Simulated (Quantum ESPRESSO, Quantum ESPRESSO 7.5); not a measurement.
## 1T-VSe2, 1 layer: vacuum convergence

Which setting serves for 1T-VSe2, 1 layer? The runs below step through one kind of setting.

Main program and level: Quantum ESPRESSO 7.5; plane-wave DFT, PBE, GBRV ultrasoft pseudopotentials.

## 1. The structure

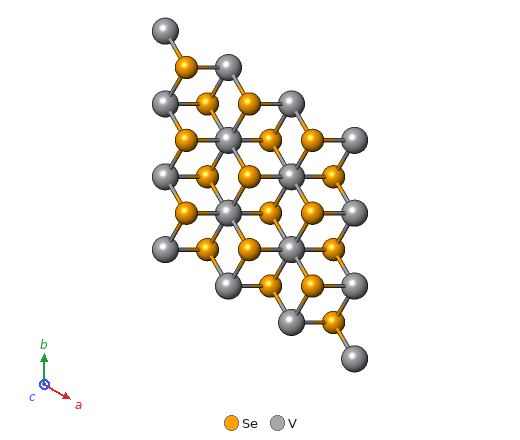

The starting structure, seen from above (selenium orange, vanadium grey). 3×3×1 cells are drawn. Some periodic images of atoms are drawn too.

The cell holds 3 atoms: 2 Se and 1 V. Its edges and angles: a = 3.330 Å, b = 3.330 Å, c = 27.492 Å, α = 90.0°, β = 90.0°, γ = 120.0°. It derives from VSe2. Vacuum lies along c.

## 2. SCF with pw.x: 24 Å of vacuum

The first run is the reference of the series.

Contents of c0.in:

```
&control
  prefix = 'c0'
  outdir = './out'
  pseudo_dir = './pseudo'
  calculation = 'scf'
  tprnfor = .true.
/
&system
  ibrav = 0
  nat = 3
  ntyp = 2
  ecutwfc = 40
  ecutrho = 200
  occupations = 'smearing'
  smearing = 'fd'
  degauss = 0.004
  nspin = 2
  starting_magnetization(2) = 0.17
/
&electrons
  conv_thr = 1e-07
  mixing_beta = 0.4
  electron_maxstep = 120
  mixing_mode = 'local-TF'
/
ATOMIC_SPECIES
  Se  78.9710  se_pbe_v1.uspp.F.UPF
  V   50.9415  v_pbe_v1.4.uspp.F.UPF
CELL_PARAMETERS angstrom
  3.33000000000000 0.00000000000000 0.00000000000000
  -1.66500000000000 2.88386459460218 0.00000000000000
  0.00000000000000 0.00000000000000 27.49176688798093
ATOMIC_POSITIONS crystal
  Se  0.666666666667 0.333333333333 0.436494316604
  V   0.000000000000 0.000000000000 0.500000000000
  Se  0.333333333333 0.666666666667 0.563505683396
K_POINTS automatic
  12 12 1 0 0 0
```

On the command line:

```bash
$ OMP_NUM_THREADS=1 mpirun -n 4 pw.x -nk 4 -in c0.in > c0.out
```

Output:

```text
Program PWSCF v.7.5 starts
[citation notice left out]

     Parallel version (MPI & OpenMP), running on       4 processor cores
     Number of MPI processes:                 4
     Threads/MPI process:                     1

     MPI processes distributed on     1 nodes
[...]
Current dimensions of program PWSCF are:
     Max number of different atomic species (ntypx) = 10
     Max number of k-points (npk) =  40000
     Max angular momentum in pseudopotentials (lmaxx) =  4
     Message from routine setup:
     using ibrav=0 with symmetry is DISCOURAGED, use correct ibrav instead

     K-points division:     npool     =       4
     Subspace diagonalization in iterative solution of the eigenvalue problem:
     a serial algorithm will be used

     G-vector sticks info
     --------------------
     sticks:   dense  smooth     PW     G-vecs:    dense   smooth      PW
     Sum         547     433    127                85103    60953   10141

     Using Slab Decomposition

     bravais-lattice index     =            0
     lattice parameter (alat)  =       6.2928  a.u.
     unit-cell volume          =    1781.6334 (a.u.)^3
     number of atoms/cell      =            3
     number of atomic types    =            2
     number of electrons       =        25.00
     number of Kohn-Sham states=           17
     kinetic-energy cutoff     =      40.0000  Ry
     charge density cutoff     =     200.0000  Ry
     scf convergence threshold =      1.0E-07
     mixing beta               =       0.4000
     number of iterations used =            8  local-TF  mixing
     Exchange-correlation=  SLA  PW   PBX  PBC
                           (   1   4   3   4   0   0   0)

     celldm(1)=   6.292788  celldm(2)=   0.000000  celldm(3)=   0.000000
     celldm(4)=   0.000000  celldm(5)=   0.000000  celldm(6)=   0.000000

     crystal axes: (cart. coord. in units of alat)
               a(1) = (   1.000000   0.000000   0.000000 )
               a(2) = (  -0.500000   0.866025   0.000000 )
               a(3) = (   0.000000   0.000000   8.255786 )

     reciprocal axes: (cart. coord. in units 2 pi/alat)
               b(1) = (  1.000000  0.577350 -0.000000 )
               b(2) = (  0.000000  1.154701  0.000000 )
               b(3) = (  0.000000 -0.000000  0.121127 )

     PseudoPot. # 1 for Se read from file:
     ./pseudo/se_pbe_v1.uspp.F.UPF
     Pseudo is Ultrasoft + core correction, Zval =  6.0
     Generated by new atomic code, or converted to UPF format
     Using radial grid of  877 points,  6 beta functions with:
                l(1) =   0
                l(2) =   0
                l(3) =   1
                l(4) =   1
                l(5) =   2
                l(6) =   2
     Q(r) pseudized with  8 coefficients,  rinner =    1.300   1.300   1.300
                                                       1.300   1.300

     PseudoPot. # 2 for V  read from file:
     ./pseudo/v_pbe_v1.4.uspp.F.UPF
     Pseudo is Ultrasoft + core correction, Zval = 13.0
     Generated by new atomic code, or converted to UPF format
     Using radial grid of  853 points,  6 beta functions with:
                l(1) =   0
                l(2) =   0
                l(3) =   1
                l(4) =   1
                l(5) =   2
                l(6) =   2
     Q(r) pseudized with  8 coefficients,  rinner =    1.100   1.100   1.100
                                                       1.100   1.100

     atomic species   valence    mass     pseudopotential
     Se                6.00    78.97100     Se( 1.00)
     V                13.00    50.94150     V ( 1.00)

     Starting magnetic structure
     atomic species   magnetization
     Se              0.000
     V               0.170

     12 Sym. Ops., with inversion, found

   Cartesian axes

     site n.     atom                  positions (alat units)
         1        Se     tau(   1) = (   0.5000000   0.2886751   3.6036036  )
         2        V      tau(   2) = (   0.0000000   0.0000000   4.1278929  )
         3        Se     tau(   3) = (  -0.0000000   0.5773503   4.6521822  )

     number of k points=    19  Fermi-Dirac smearing, width (Ry)=  0.0040
                       cart. coord. in units 2pi/alat
        k(    1) = (   0.0000000   0.0000000   0.0000000), wk =   0.0069444
        k(    2) = (   0.0000000   0.0962250   0.0000000), wk =   0.0416667
        k(    3) = (   0.0000000   0.1924501   0.0000000), wk =   0.0416667
        k(    4) = (   0.0000000   0.2886751   0.0000000), wk =   0.0416667
        k(    5) = (   0.0000000   0.3849002   0.0000000), wk =   0.0416667
        k(    6) = (   0.0000000   0.4811252   0.0000000), wk =   0.0416667
        k(    7) = (   0.0000000  -0.5773503   0.0000000), wk =   0.0208333
        k(    8) = (   0.0833333   0.1443376   0.0000000), wk =   0.0416667
        k(    9) = (   0.0833333   0.2405626   0.0000000), wk =   0.0833333
        k(   10) = (   0.0833333   0.3367877   0.0000000), wk =   0.0833333
[...]
k(   19) = (   0.3333333   0.5773503   0.0000000), wk =   0.0138889

     Dense  grid:    85103 G-vectors     FFT dimensions: (  30,  30, 240)

     Smooth grid:    60953 G-vectors     FFT dimensions: (  25,  25, 216)

     Estimated max dynamical RAM per process >     180.40 MB

     Estimated total dynamical RAM >     596.96 MB
     Generating pointlists ...
     new r_m :   0.3217 (alat units)  2.0244 (a.u.) for type    1
     new r_m :   0.3217 (alat units)  2.0244 (a.u.) for type    2

     Initial potential from superposition of free atoms

     starting charge      24.9986, renormalised to      25.0000

     negative rho (up, down):  1.199E-03 8.798E-04
     Starting wfcs are   18 randomized atomic wfcs

     total cpu time spent up to now is        3.6 secs

     per-process dynamical memory:    88.5 Mb

     Self-consistent Calculation

     iteration #  1     ecut=    40.00 Ry     beta= 0.40
     Davidson diagonalization with overlap
     ethr =  1.00E-02,  avg # of iterations =  2.0

     Threshold (ethr) on eigenvalues was too large:
     Diagonalizing with lowered threshold

     Davidson diagonalization with overlap
     ethr =  4.41E-04,  avg # of iterations =  1.6

     negative rho (up, down):  8.189E-04 1.122E-03

     total cpu time spent up to now is        9.5 secs

     total energy              =    -232.41394590 Ry
     estimated scf accuracy    <       0.12964814 Ry

     total magnetization       =     1.11 Bohr mag/cell
     absolute magnetization    =     1.78 Bohr mag/cell

[...]
absolute magnetization    =     1.50 Bohr mag/cell

     iteration #  4     ecut=    40.00 Ry     beta= 0.40
[...]
negative rho (up, down):  6.188E-04 1.467E-03

[...]
total energy              =    -232.41260644 Ry
     estimated scf accuracy    <       0.00367164 Ry

     total magnetization       =     0.83 Bohr mag/cell
     absolute magnetization    =     1.35 Bohr mag/cell

     iteration #  5     ecut=    40.00 Ry     beta= 0.40
[...]
negative rho (up, down):  7.004E-04 1.390E-03

[...]
total energy              =    -232.41216304 Ry
     estimated scf accuracy    <       0.00229195 Ry

     total magnetization       =     0.83 Bohr mag/cell
     absolute magnetization    =     1.29 Bohr mag/cell

     iteration #  6     ecut=    40.00 Ry     beta= 0.40
[...]
negative rho (up, down):  6.446E-04 1.453E-03

[...]
total energy              =    -232.41227982 Ry
     estimated scf accuracy    <       0.00112304 Ry

     total magnetization       =     0.79 Bohr mag/cell
     absolute magnetization    =     1.16 Bohr mag/cell

     iteration #  7     ecut=    40.00 Ry     beta= 0.40
[...]
negative rho (up, down):  9.559E-04 1.816E-03

[...]
total energy              =    -232.41227603 Ry
     estimated scf accuracy    <       0.00068859 Ry

     total magnetization       =     0.74 Bohr mag/cell
     absolute magnetization    =     1.08 Bohr mag/cell

     iteration #  8     ecut=    40.00 Ry     beta= 0.40
[...]
negative rho (up, down):  3.338E-03 4.064E-03

[...]
total energy              =    -232.41219333 Ry
     estimated scf accuracy    <       0.00049198 Ry

     total magnetization       =     0.73 Bohr mag/cell
     absolute magnetization    =     1.05 Bohr mag/cell

     iteration #  9     ecut=    40.00 Ry     beta= 0.40
[...]
negative rho (up, down):  3.560E-03 4.236E-03

[...]
total energy              =    -232.41222643 Ry
     estimated scf accuracy    <       0.00022815 Ry

     total magnetization       =     0.70 Bohr mag/cell
     absolute magnetization    =     0.99 Bohr mag/cell

     iteration # 10     ecut=    40.00 Ry     beta= 0.40
[...]
negative rho (up, down):  2.765E-03 3.510E-03

[...]
total energy              =    -232.41220146 Ry
     estimated scf accuracy    <       0.00013949 Ry

     total magnetization       =     0.72 Bohr mag/cell
     absolute magnetization    =     1.03 Bohr mag/cell

     iteration # 11     ecut=    40.00 Ry     beta= 0.40
[...]
negative rho (up, down):  1.647E-03 2.391E-03

[...]
total energy              =    -232.41219339 Ry
     estimated scf accuracy    <       0.00002630 Ry

     total magnetization       =     0.72 Bohr mag/cell
     absolute magnetization    =     1.03 Bohr mag/cell

     iteration # 12     ecut=    40.00 Ry     beta= 0.40
[...]
negative rho (up, down):  1.107E-03 1.873E-03

[...]
total energy              =    -232.41220188 Ry
     estimated scf accuracy    <       0.00000908 Ry

     total magnetization       =     0.73 Bohr mag/cell
     absolute magnetization    =     1.04 Bohr mag/cell

     iteration # 13     ecut=    40.00 Ry     beta= 0.40
[...]
negative rho (up, down):  9.586E-04 1.730E-03

[...]
total energy              =    -232.41220991 Ry
     estimated scf accuracy    <       0.00000078 Ry

     total magnetization       =     0.73 Bohr mag/cell
     absolute magnetization    =     1.06 Bohr mag/cell

     iteration # 14     ecut=    40.00 Ry     beta= 0.40
[...]
negative rho (up, down):  9.548E-04 1.727E-03

[...]
total energy              =    -232.41221067 Ry
     estimated scf accuracy    <       0.00000036 Ry

     total magnetization       =     0.73 Bohr mag/cell
     absolute magnetization    =     1.06 Bohr mag/cell

     iteration # 15     ecut=    40.00 Ry     beta= 0.40
[...]
negative rho (up, down):  9.512E-04 1.731E-03

[...]
total energy              =    -232.41221088 Ry
     estimated scf accuracy    <       0.00000011 Ry

     total magnetization       =     0.74 Bohr mag/cell
     absolute magnetization    =     1.06 Bohr mag/cell

     iteration # 16     ecut=    40.00 Ry     beta= 0.40
[...]
negative rho (up, down):  9.511E-04 1.730E-03

     Magnetic moment per site  (integrated on atomic sphere of radius R)
     atom   1 (R=0.322)  charge=  3.9281  magn= -0.0611
     atom   2 (R=0.322)  charge= 11.0511  magn=  0.7744
     atom   3 (R=0.322)  charge=  3.9281  magn= -0.0611

[...]
End of self-consistent calculation

 ------ SPIN UP ------------

          k = 0.0000 0.0000 0.0000 (  7593 PWs)   bands (ev):

   -66.9257 -40.7399 -40.7399 -40.6893 -15.8310 -15.2326  -6.9365  -4.1932
    -3.4959  -3.4959  -2.3687  -2.1013  -2.1013  -0.6676  -0.6676   1.0147
     1.0147

          k = 0.0000 0.0962 0.0000 (  7617 PWs)   bands (ev):

   -66.9252 -40.7451 -40.7412 -40.6884 -15.7435 -15.1676  -6.8279  -4.3668
    -3.4712  -3.4409  -2.4741  -2.2377  -2.2205  -1.0014  -0.6518   0.5612
     0.9308

          k = 0.0000 0.1925 0.0000 (  7647 PWs)   bands (ev):

   -66.9239 -40.7593 -40.7446 -40.6858 -15.4905 -14.9813  -6.5165  -4.7526
    -3.5728  -3.4369  -3.2397  -2.4486  -2.3420  -1.2952  -0.6965  -0.0953
     0.7737

          k = 0.0000 0.2887 0.0000 (  7621 PWs)   bands (ev):

   -66.9220 -40.7787 -40.7493 -40.6823 -15.1046 -14.7023  -6.0655  -5.2629
    -4.7032  -3.6289  -3.5040  -2.5566  -2.5349  -1.3236  -0.8705  -0.1793
     0.6722

          k = 0.0000 0.3849 0.0000 (  7625 PWs)   bands (ev):

   -66.9202 -40.7979 -40.7539 -40.6787 -14.6547 -14.3863  -6.1558  -5.7796
    -5.3475  -3.9857  -3.6812  -2.7429  -2.4957  -1.1813  -1.0843   0.1782
     0.6309

          k = 0.0000 0.4811 0.0000 (  7623 PWs)   bands (ev):

   -66.9188 -40.8120 -40.7574 -40.6761 -14.2672 -14.1203  -6.9702  -6.2695
    -5.0284  -4.1367  -3.8381  -2.8746  -2.4053  -1.2312  -1.0079   0.5878
     0.6149

[...]
the Fermi energy is    -1.7611 ev

!    total energy              =    -232.41221124 Ry
     estimated scf accuracy    <       0.00000003 Ry
     smearing contrib. (-TS)   =      -0.00112242 Ry
     internal energy E=F+TS    =    -232.41108882 Ry

     The total energy is F=E-TS. E is the sum of the following terms:
     one-electron contribution =   -1455.01724376 Ry
     hartree contribution      =     727.08547473 Ry
     xc contribution           =     -78.87254743 Ry
     ewald contribution        =     574.39322763 Ry

     total magnetization       =     0.74 Bohr mag/cell
     absolute magnetization    =     1.07 Bohr mag/cell

     convergence has been achieved in  16 iterations

     negative rho (up, down):  9.511E-04 1.730E-03

     Forces acting on atoms (cartesian axes, Ry/au):

     atom    1 type  1   force =     0.00000000    0.00000000    0.06404634
     atom    2 type  2   force =     0.00000000   -0.00000000    0.00000000
     atom    3 type  1   force =     0.00000000    0.00000000   -0.06404634

     Total force =     0.090575     Total SCF correction =     0.000048

[...]
=------------------------------------------------------------------------------=
   JOB DONE.
=------------------------------------------------------------------------------=
```

It took 62 s on 4 MPI ranks of Intel Xeon Platinum 8488C (Sapphire Rapids), shared host; peak memory 0.8 GiB; 4.1 min of CPU time.

This step gave:

| Property | Result |
| --- | --- |
| free energy | -3162.1292 eV |
| energy at zero smearing | -3162.1216 eV |
| Fermi energy | -1.761 eV |
| magnetization | 0.74 μB |
| absolute magnetization | 1.07 μB |
| site moments | -0.0611, 0.7744, -0.0611 μB |

The program's own clock; routines nest. Time by routine:

| routine | wall time (s) | calls |
| --- | --- | --- |
| PWSCF | 61.33 | 1 |
| electrons | 56.61 | 1 |
| c_bands | 27.76 | 17 |
| cegterg | 18.23 | 170 |
| h_psi | 13.75 | 529 |
| sum_band | 11.55 | 17 |
| vloc_psi | 11.02 | 529 |
| fftw | 9.44 | 16228 |
| mix_rho | 8.45 | 17 |
| newd | 5.76 | 17 |
| v_of_rho | 3.32 | 17 |
| init_run | 3.19 | 1 |
| ffts | 2.8 | 1911 |
| calbec | 2.06 | 739 |

The run needed 16 iterations to bring the estimated error under 1e-07 Ry; the largest force on any atom, held or free, is 1.65 eV/Å, so this geometry is far from relaxed and its levels are not those of the real material. The cell keeps a moment of 0.7 μB.

## 3. Potential by pp.x

The vacuum level is read from the electrostatic potential (plot_num = 11), averaged over planes.

Contents of c0.pot.in:

```
&inputpp
  prefix = 'c0'
  outdir = './out'
  filplot = 'c0.pot.dat'
  plot_num = 11
/
```

On the command line:

```bash
$ OMP_NUM_THREADS=1 mpirun -n 4 pp.x -in c0.pot.in > c0.pot.out
```

Output:

```text
[banner, memory and clock lines left out]
Program POST-PROC v.7.5 starts

          URL

     ./out/c0.save/

     IMPORTANT: XC functional enforced from input :
     Exchange-correlation= PBE
                           (   1   4   3   4   0   0   0)
     Any further DFT definition will be discarded
     Please, verify this is what you really want

     negative rho (up, down):  9.511E-04 1.730E-03

     Calling punch_plot, plot_num =  11
     Writing data to file  c0.pot.dat
     Message from routine chdens:
     namelist plot not found or invalid, exiting

Note: The following floating-point exceptions are signalling: IEEE_DENORMAL
Note: The following floating-point exceptions are signalling: IEEE_DENORMAL
Note: The following floating-point exceptions are signalling: IEEE_DENORMAL
```

Wall time 2.1 s (4 MPI ranks); peak memory 0.23 GiB.

Read from the output:

```
potential in the middle of the vacuum, over the Fermi level : 4.914 eV
```

Electrostatic potential energy of an electron; zero at the Fermi level. The potential energy, planar mean by z:

| z (Å) | potential energy, planar mean (eV) |
| --- | --- |
| 0.0 | 4.91 |
| 2.5 | 4.91 |
| 5.0 | 4.91 |
| 7.5 | 4.91 |
| 10.0 | 4.79 |
| 12.5 | -7.64 |
| 15.0 | -7.82 |
| 17.5 | 4.79 |
| 20.0 | 4.91 |
| 22.5 | 4.91 |
| 25.0 | 4.91 |

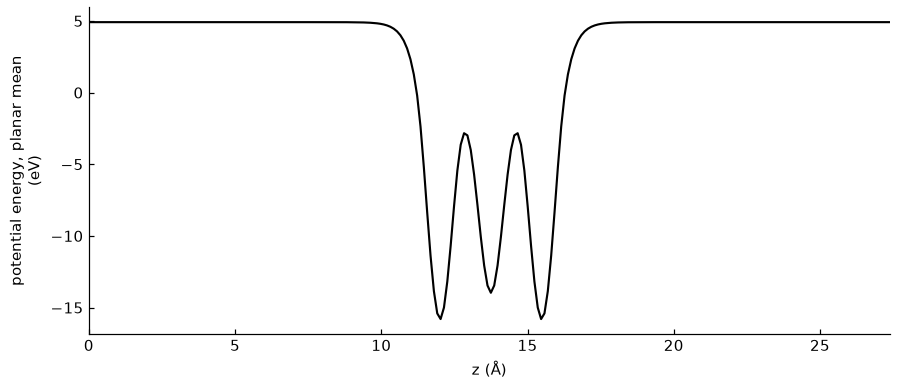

Potential energy, planar mean against z.

Inside the slab this potential holds the local part of the pseudopotentials, which can be repulsive at the nuclei; only its value in the vacuum has a meaning of its own.

(Part 1 of 3 ends here.)

[Logs are printed without paths, hosts, clocks, repeated set-up lines and the standing remarks that a program may print on its own settings, such as how far it seeks lower states.]

[Hosts, paths, dates, database ids (printed as entryN), source tags and the programs' standing remarks are cut or masked in the printed files.]

[Maps of the electrostatic potential energy from the unnamed code leave out the sawtooth potential of an applied field or a dipole correction, so their vacuum need not be flat; planar profiles and work functions include it.]
